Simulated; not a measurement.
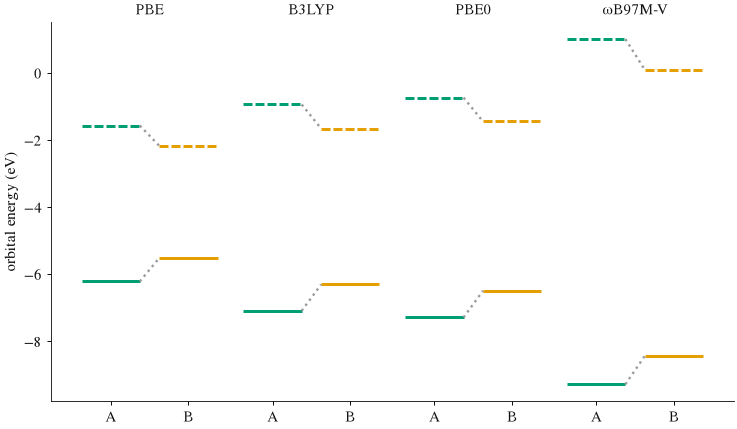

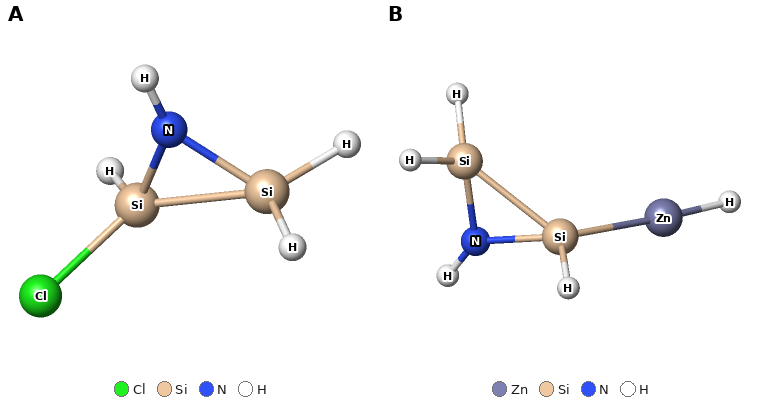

One change: A, Si₂NH₄Cl (SMILES Cl[Si@H]1N[SiH2]1), becomes B, ZnSi₂NH₅ (SMILES [ZnH][Si@@H]1N[SiH2]1). Cl on Si is replaced by ZnH. HOMO (solid) and LUMO (dashed) computed in def2-TZVPP at PBE0-D4/def2-TZVP geometries, both minima by their frequencies, gas phase. Empty levels above zero depend strongly on the basis.

Question: What does the change do to HOMO and LUMO?

Answer: PBE: the HOMO rises by 0.70 eV, the LUMO falls by 0.60 eV, and the separation goes from 4.64 to 3.34 eV. B3LYP: the HOMO rises by 0.78 eV, the LUMO falls by 0.72 eV, and the separation goes from 6.15 to 4.65 eV. PBE0: the HOMO rises by 0.79 eV, the LUMO falls by 0.71 eV, and the separation goes from 6.55 to 5.05 eV. ωB97M-V: the HOMO rises by 0.85 eV, the LUMO falls by 0.92 eV, and the separation goes from 10.29 to 8.52 eV.

Question: Do the functionals agree on the effect?

Answer: They agree on the direction for both levels; the HOMO shift lies between 0.70 and 0.85 eV and the LUMO shift between −0.92 and −0.60 eV, while the separations themselves differ by up to 5.6 eV between functionals.
